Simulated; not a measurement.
## Single-point calculation, with input and output: BF4

System: BF4, multiplicity 2.
Method: PBE0/def2-SVP, UKS, dispersion D4.

The geometry was optimised with PBE0/def2-SVP.

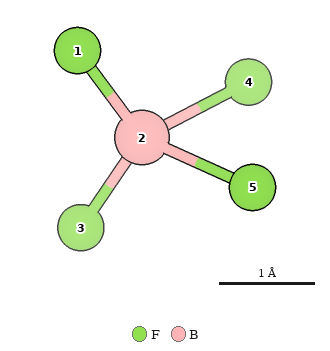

Fig. 1: The input geometry (ball-and-stick view, seen at a tilt; atoms are numbered from 1 in the order of the input). Bond lengths as drawn: B–F 1.32 to 1.49 Å.

### Results in brief

| quantity | value |
| --- | --- |
| outcome | converged |
| total energy | −423.549181 hartree |
| SCF energy | −423.547418 hartree |
| dispersion energy | −0.001763 hartree |
| basis functions | 70 |
| ⟨S²⟩ | 0.755 |
| SCF solution under orbital rotations | stable |
| hardware | 1 thread of Arm Neoverse V2, 24 GiB of memory available, shared host |
| wall time | 3.6 s |
| peak memory | 0.15 GiB |

### The input
```yaml
crystal:
  periodic: [false, false, false]
  atoms:
    - {symbol: F, position_ang: [-0.029999, -0.058947, 1.425683]}
    - {symbol: B, position_ang: [0.106109, -0.114504, 0.112846]}
    - {symbol: F, position_ang: [0.970506, -0.956176, -0.425229]}
    - {symbol: F, position_ang: [-1.204739, -0.108167, -0.598790]}
    - {symbol: F, position_ang: [0.158123, 1.237794, -0.514509]}
basis:
  gaussian: {orbitals: def2-SVP}
magnetization: {spin_polarized: true, initial_magnetization: 1}
hamiltonian: {xc: {name: PBE0}, dispersion: d4}
```

Run as:
```bash
dft run run.yaml --threads 1 --pin off --max-ram 3480MiB --events-out events.jsonl --progress --plain --runs-dir runs
```

### Output
```
Functional definition: PBE0
  name "PBE0"
  parameter a = 0.25
  parameter kappa = 0.804
  parameter beta = 0.06672455060314922
  exchange = (1 - a)*pbe_x(kappa = kappa, mu = beta*pi^2/3) + a*exact_x
  correlation = pbe_c(beta = beta)
650 factors; integrals over basis functions are off by at most 6.7e-4 eV
mean field evaluation 1: about -11523.2023 eV, gradient 2.6e1 eV
mean field evaluation 2: about -11521.9339 eV, gradient 3.4e1 eV
mean field evaluation 4: about -11525.1544 eV, gradient 9.6e-1 eV
mean field evaluation 8: about -11525.3122 eV, gradient 1.7e-1 eV
mean field evaluation 16: about -11525.3124 eV, gradient 4.6e-4 eV
mean field -11525.31236426 eV, -423.5474172493 hartree, gradient 1.9e-5 eV, S^2 0.754883; 2 other end points of the search recorded, 0 dependent functions left out
reference -11525.31238184 eV, -423.5474178952 hartree; 21, 20 occupied and 49, 50 virtual orbitals, 650 factors
Total energy: -11525.36036843 eV, -423.5491813700 hartree
```
